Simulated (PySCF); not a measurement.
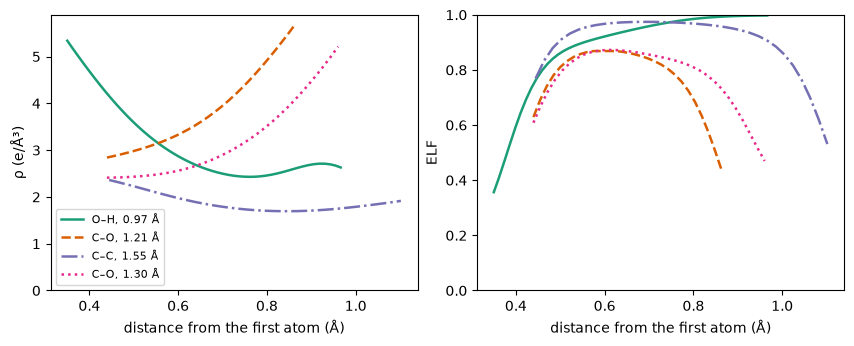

The picture shows: C2H3O4 (charge −1). Electron density and electron localisation function along straight lines between neighbouring atoms. The curves leave out the atomic cores.

Geometry: PBE0-D3(BJ)/ma-def2-SVP.

All numbers below come from DFT single point, gas phase, functional wB97X (PySCF 2.14.0, density-fitted response routines).

| atom | x (Å) | y (Å) | z (Å) |
| --- | --- | --- | --- |
| O | -0.0726 | -1.4964 | -0.4700 |
| C | 0.3949 | -0.4815 | 0.0013 |
| O | 1.6291 | -0.5146 | 0.5715 |
| C | -0.3029 | 0.8884 | 0.1658 |
| O | -1.0776 | 0.8177 | 1.2102 |
| O | -0.9879 | 1.1766 | -1.0822 |
| H | 1.8938 | -1.4454 | 0.5395 |
| H | -1.8288 | 0.7184 | -0.9533 |
| H | 0.5105 | 1.6712 | 0.1822 |

What kind of bonding do the profiles show?

O–H (0.97 Å): the density is about 3.8 e/Å³ at the midpoint; the ELF climbs to about 1 towards the hydrogen, as it does in any bond to H; an ordinary covalent bond to hydrogen.
C–O (1.21 Å): ρ is about 3.4 e/Å³ halfway; the ELF peaks at about 0.85 between the atoms; a short, multiple covalent bond.
C–C (1.55 Å): ρ is about 1.7 e/Å³ halfway; the ELF peaks at about 1 between the atoms; localised, covalent bonding.
C–O (1.30 Å): ρ is about 2.7 e/Å³ halfway; the ELF peaks at about 0.85 between the atoms (a short, strongly polar bond).

Run time: the PySCF run behind this (9 atoms in its input) took 11 s of wall time on one thread of Arm Neoverse V2, with a peak memory of 0.96 GiB. The host was shared, so the time is rough.
